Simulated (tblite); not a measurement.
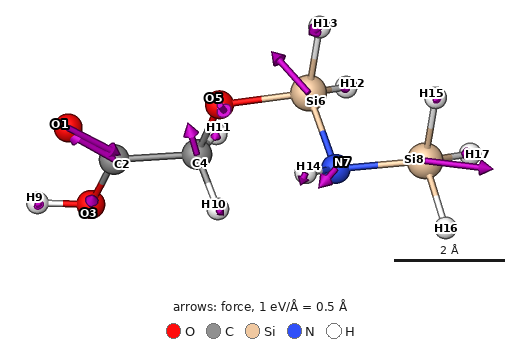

Starting geometry of C$_{2}$H$_{9}$NO$_{3}$Si$_{2}$ with the computed forces as purple arrows. Style: ball-and-stick. Shown at a tilt.

Computed with GFN2-xTB geometry optimisation, gas phase in tblite. 

What follows when this structure is relaxed?

It isn't relaxed: the largest force vector, on Si8, is 2.64 eV/Å. The final displacements have little in common with the starting forces (cosine between the two patterns 0.14). The atom that moves furthest after the best rigid fit is O1 (2.32 Å). Largest moves by element: O 2.32 Å, H 1.89 Å, C 0.91 Å, Si 0.63 Å, N 0.43 Å. Among the contacts that change: Si6–Si8 2.748 → 3.115 Å, C4–O5 1.430 → 1.378 Å, N7–Si8 1.685 → 1.730 Å, Si6–N7 1.687 → 1.723 Å. Bond angles that change, for instance: Si6–N7–Si8 109.2° → 128.9°, O5–Si6–H13 108.7° → 97.0°, C4–O5–Si6 118.0° → 129.4°. Among other motions, groups turn about C4–O5 by about 100°. After 233 geometry steps the energy has fallen by 78.0 kJ/mol.

Time and hardware: the GFN2-xTB geometry optimisation behind this (17 atoms in its input) took 2 s of wall time on one thread of Arm Neoverse V1, with a peak memory of 0.18 GiB. The host was shared with other jobs, which can slow a run.
